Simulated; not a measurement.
# KCl: zone-centre modes as displacements

KCl, hexagonal, space group P6₃/mmc (No. 194). Drawn are two of the zone-centre modes. The arrows give direction and relative size of each atom's displacement. Modes computed with LDA by linear response (a plane-wave cutoff of 420 eV and 6 × 6 × 4 k-points), at the computed lattice constants.

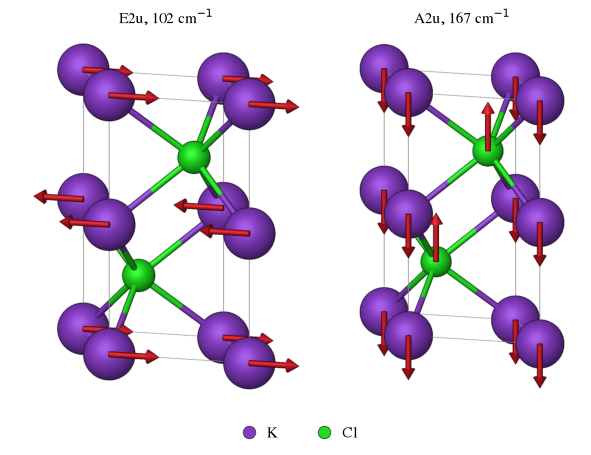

- The E2u mode at 102 cm⁻¹ is twofold, so the motion can also point elsewhere; in it the Cl atoms stay at rest and the K atoms move.
- The A2u mode at 167 cm⁻¹: Cl has 52 % of the kinetic energy.
- The electric field that a polar vibration sets up near the zone centre splits off a longitudinal mode at a higher frequency, which isn't drawn here.

The structure was drawn up for calculations; no measured crystal of this kind stands behind it.

Cost of the run (DFPT phonons and Raman tensors, LDA, KCl, 4 atoms, k-mesh 6×6×4, cutoff 420 eV): 1.9 min of wall time on 4 threads of Arm Neoverse V1, shared host.
